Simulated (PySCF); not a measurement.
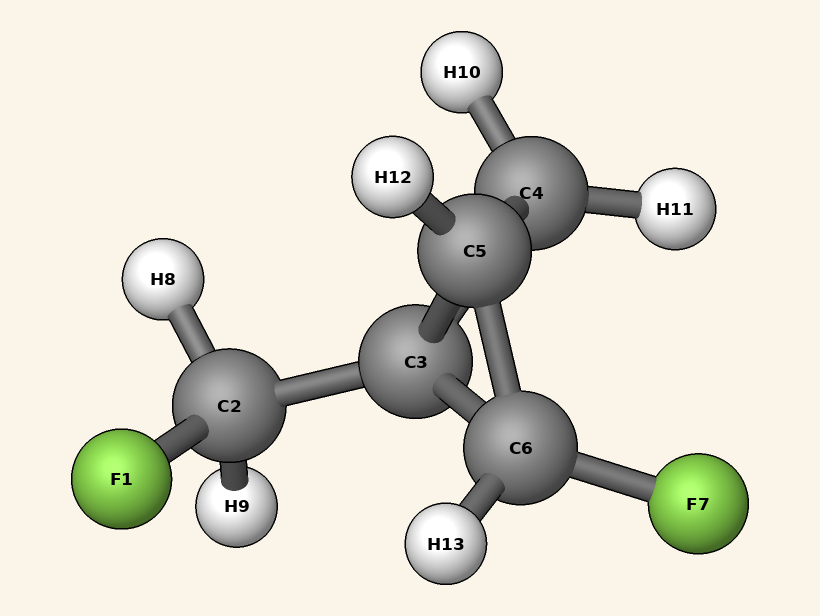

The geometry was computed by an optimisation with PBE0-D3(BJ)/def2-SVP. No frequency run is at hand to confirm it as a minimum. Method: GIAO PBE0/aug-cc-pVDZ NMR shielding, non-relativistic, gas phase (PySCF 2.14.0). Principal shieldings σ11 ≤ σ22 ≤ σ33, span Ω = σ33 − σ11, skew κ = 3(σiso − σ22)/Ω.

Give the shielding tensors of the C atoms.

```csv
atom,σ11,σ22,σ33,σiso,Ω,κ
C2,84.4,102.0,169.4,118.6,85.0,0.59
C3,132.5,170.0,202.5,168.3,70.0,−0.07
C4,146.9,171.9,179.6,166.1,32.6,−0.53
C5,145.3,178.8,207.0,177.0,61.7,−0.09
C6,74.3,95.5,159.7,109.9,85.4,0.50
```

Shieldings and span in ppm.

Run time: the PBE0/aug-cc-pVDZ NMR shielding run behind this (13 atoms in its input) needed 24 s on one thread of Arm Neoverse V2, with a peak memory of 0.98 GiB. The host was shared, so the time is rough.
